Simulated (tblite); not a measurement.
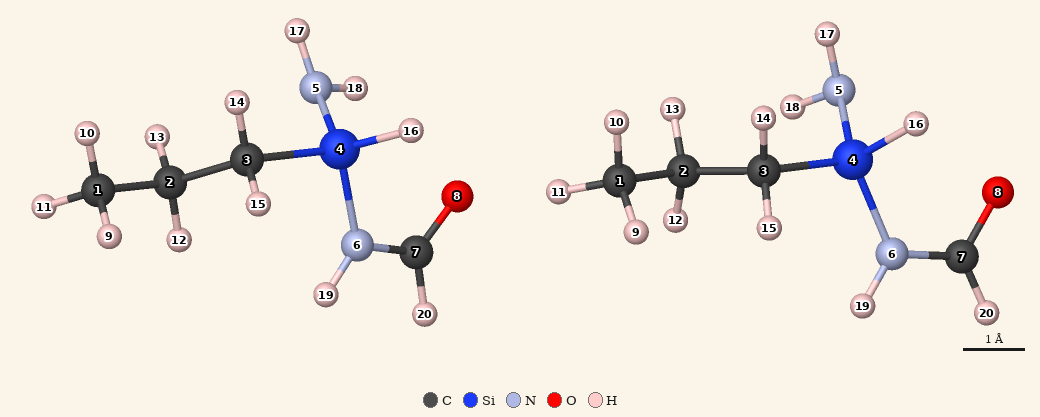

Two geometries of C4H12N2OSi, drawn at one scale. One is the start of a relaxation, the other its converged end. Style: ball-and-stick. Shown at a tilt.

Method: GFN2-xTB geometry optimisation, gas phase (tblite). 

### Which of the two is the end point?

The left one is the relaxed one. The energy falls by 1.261 eV in 184 geometry steps. The largest move after the best rigid fit is that of H18, 1.40 Å. Largest moves by element: H 1.40 Å, C 0.43 Å, O 0.36 Å, N 0.28 Å, Si 0.23 Å. Among the contacts that change: N6–C7 1.436 → 1.337 Å, C7–O8 1.272 → 1.208 Å, C3–Si4 1.838 → 1.898 Å, Si4–N5 1.774 → 1.718 Å. Bond angles that change, for instance: Si4–N5–H17 105.6° → 119.6°, N5–Si4–H16 105.6° → 118.9°, H12–C2–H13 114.9° → 107.4°. Among other motions, groups turn about C3–Si4 by about 20°.

Cost: the GFN2-xTB geometry optimisation behind this (20 atoms in its input) took 0.91 s of wall time on one thread of AMD EPYC 9B45, with a peak memory of 0.18 GiB. The host was shared with other jobs.
